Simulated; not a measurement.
A series of calculations on CH$_{3}$BBrF

### Relaxation

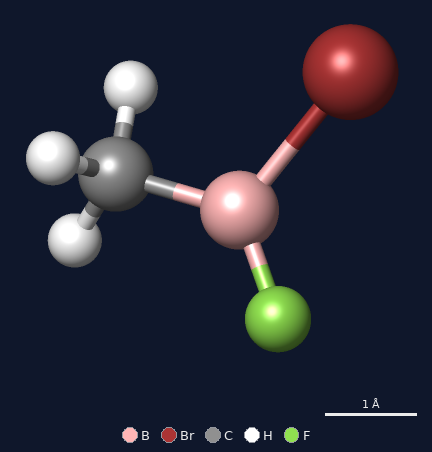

Starting structure of CH₃BBrF. The picture is a ball-and-stick view, seen at a tilt.

The run was meant to prepare an end point of a later path (reaction) calculation, from a guessed geometry; whether the relaxed structure still is that end point isn't judged here.

These are results of RKS PBE0/def2-SVP, not measurements.

Input file:
```yaml
crystal:
  periodic: [false, false, false]
  atoms:
    - { symbol: B, position_ang: [-0.130918, 0.800737, -0.073019] }
    - { symbol: Br, position_ang: [1.560313, 1.562194, -0.820018] }
    - { symbol: C, position_ang: [-0.098737, -0.720184, 0.173281] }
    - { symbol: H, position_ang: [0.951352, -0.958525, 0.301322] }
    - { symbol: F, position_ang: [-1.129011, 1.619622, 0.147811] }
    - { symbol: H, position_ang: [-0.437356, -1.23588, -0.743657] }
    - { symbol: H, position_ang: [-0.715742, -1.067964, 1.014281] }
basis:
  gaussian: { orbitals: def2-SVP }
hamiltonian:
  xc: pbe0
relax:
  f_tol: 0.03
  max_steps: 50
```

Launched with:
```bash
dft run input.yaml --threads 2 --pin off --max-ram 3072MiB --backend cpu --events-out ev --progress --plain --runs-dir out
```

**Predict the outcome.**

H4 moves most after the best rigid fit: 0.20 Å. By element the largest moves are H 0.20 Å, Br 0.17 Å, B 0.09 Å, F 0.07 Å, C 0.03 Å. Near-neighbour distances that change, for instance: B1–Br2 2.000 → 1.924 Å, B1–C3 1.541 → 1.557 Å, C3–H4 1.084 → 1.098 Å, B1–F5 1.310 → 1.319 Å. Among the angles between lasting bonds that change: B1–C3–H4 104.8° → 113.1°, Br2–B1–C3 114.7° → 122.3°, C3–B1–F5 127.3° → 121.5°. The energy falls by 0.126 eV in 5 geometry steps. Largest force component: 0.99 eV/Å at the start, 0.012 eV/Å at the end. Cost: 24 s on 2 threads of Arm Neoverse N1, with other jobs on the host, peak memory 0.19 GiB.

History of the run:

```csv
step,"E − E(0), eV","largest force component, eV/Å"
0,0.0000,0.9884
1,-0.0975,0.6290
2,-0.1200,0.2776
3,-0.1238,0.1368
4,-0.1256,0.0468
5,-0.1256,0.0121
```

Final geometry:

```xyz
7

B    -0.0459    0.8086   -0.0921
Br    1.4707    1.6947   -0.8773
C    -0.0667   -0.7251    0.1740
H     0.9268   -1.1371    0.3942
F    -1.0909    1.5680    0.1745
H    -0.4213   -1.2199   -0.7486
H    -0.7727   -0.9892    0.9753
```

The end point in the same view:

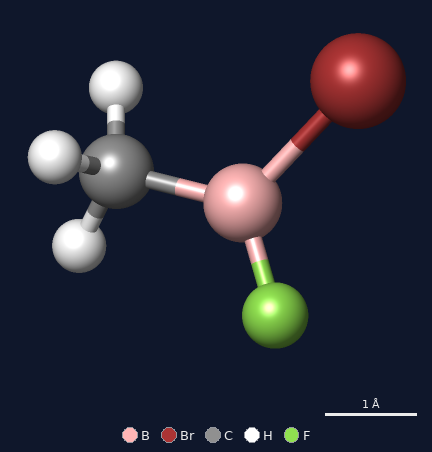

### Relaxation

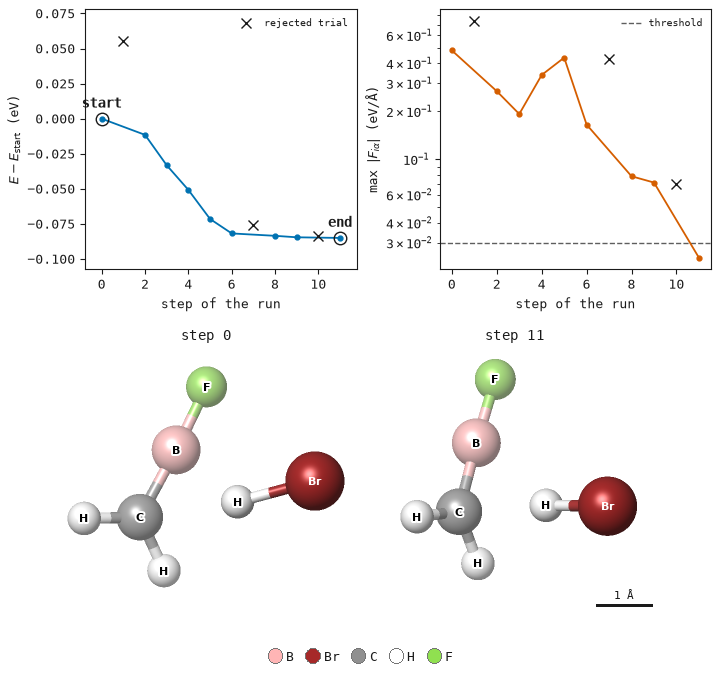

First and last geometry of a relaxation of CH₃BBrF, with the history of the run. Style: ball-and-stick. Shown at a tilt.

The run was meant to prepare an end point of a later path (reaction) calculation, from a guessed geometry; whether the relaxed structure still is that end point isn't judged here.

The calculation used an electronic-structure code, RKS PBE0/def2-SVP. Set-up: no spin polarisation; force threshold 0.03 eV/Å; at most 50 steps.

Question: Read the history and describe the run.

Answer: It converged. The energy falls by 0.085 eV in 8 accepted moves (11 points after the start). The largest force component goes from 0.48 to 0.024 eV/Å. The line search rejected the trial steps at points 1, 7, 10 of the run, counted from 0. The largest move after the best rigid fit is that of the Br atom, 0.68 Å. Largest moves by element: Br 0.68 Å, H 0.63 Å, F 0.60 Å, B 0.30 Å, C 0.24 Å. Near-neighbour distances that change, for instance: Br–H 1.484 → 1.467 Å.

```json
{"step": "0", "E − E(0), eV": "0.0000", "largest force component, eV/Å": "0.4821", "note": ""}
{"step": "1", "E − E(0), eV": "0.0555", "largest force component, eV/Å": "0.7363", "note": "rejected"}
{"step": "2", "E − E(0), eV": "-0.0115", "largest force component, eV/Å": "0.2676", "note": ""}
{"step": "3", "E − E(0), eV": "-0.0332", "largest force component, eV/Å": "0.1925", "note": ""}
{"step": "4", "E − E(0), eV": "-0.0508", "largest force component, eV/Å": "0.3384", "note": ""}
{"step": "5", "E − E(0), eV": "-0.0715", "largest force component, eV/Å": "0.4346", "note": ""}
{"step": "6", "E − E(0), eV": "-0.0818", "largest force component, eV/Å": "0.1651", "note": ""}
{"step": "7", "E − E(0), eV": "-0.0758", "largest force component, eV/Å": "0.4269", "note": "rejected"}
{"step": "8", "E − E(0), eV": "-0.0835", "largest force component, eV/Å": "0.0783", "note": ""}
{"step": "9", "E − E(0), eV": "-0.0845", "largest force component, eV/Å": "0.0715", "note": ""}
{"step": "10", "E − E(0), eV": "-0.0835", "largest force component, eV/Å": "0.0705", "note": "rejected"}
{"step": "11", "E − E(0), eV": "-0.0850", "largest force component, eV/Å": "0.0242", "note": ""}
```

Limits of the set-up: the start holds two separate molecules, 2.3 Å apart at their closest, whose relative position is a soft coordinate and is computed without a dispersion correction.

### Path

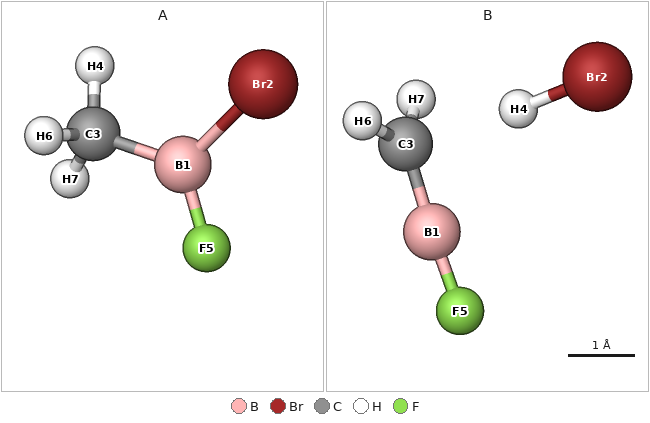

The two relaxed end points of a path for CH₃BBrF. The picture is a ball-and-stick view, seen at a tilt.

The calculation used RKS PBE0/def2-SVP.

Run with 5 movable images; climbing image; force threshold 0.05 eV/Å; iteration limit 60.

Start:
```xyz
7

B    -0.0458    0.8086   -0.0921
Br    1.4708    1.6946   -0.8772
C    -0.0668   -0.7251    0.1740
H     0.9267   -1.1372    0.3942
F    -1.0907    1.5681    0.1745
H    -0.4214   -1.2198   -0.7487
H    -0.7728   -0.9891    0.9753
```

End:
```xyz
7

B    -1.1258    0.5680    0.1744
Br    2.6412    0.6631   -0.5796
C    -0.5037   -0.6769    0.1564
H     1.2989    0.1596   -0.2702
F    -1.6327    1.7384    0.1791
H    -0.5194   -1.3025   -0.7405
H    -0.1586   -1.1497    1.0804
```

Predict the minimum-energy path and its barrier.

Forward barrier 337.6 kJ/mol, backward barrier 17.4 kJ/mol, with image 4 at the top; the reaction energy is +320.2 kJ/mol. Breaking: B1–Br2 (1.92 → 2.69 at the top → 3.84 Å), C3–H4 (1.10 → 1.86 at the top → 2.03 Å). Forming: Br2–H4 (3.15 → 1.53 at the top → 1.47 Å). The band converged in 23 iterations, with a climbing image at the top. At the top, the vibrational analysis gives one imaginary mode (268i cm⁻¹), as a transition state must have.

Energies of the converged images:

| image | path (Å) | E (kJ/mol) |
| --- | --- | --- |
| 0 | 0.00 | 0.0 |
| 1 | 0.60 | 0.7 |
| 2 | 1.20 | 47.8 |
| 3 | 1.80 | 230.0 |
| 4 | 2.40 | 337.6 |
| 5 | 3.31 | 324.3 |
| 6 | 4.22 | 320.2 |

The geometry at the top of the path:

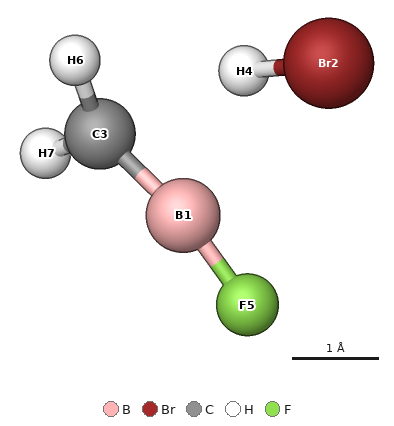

Cost: 6 min on 2 threads of Arm Neoverse N1, with other jobs on the host, peak memory 0.2 GiB.
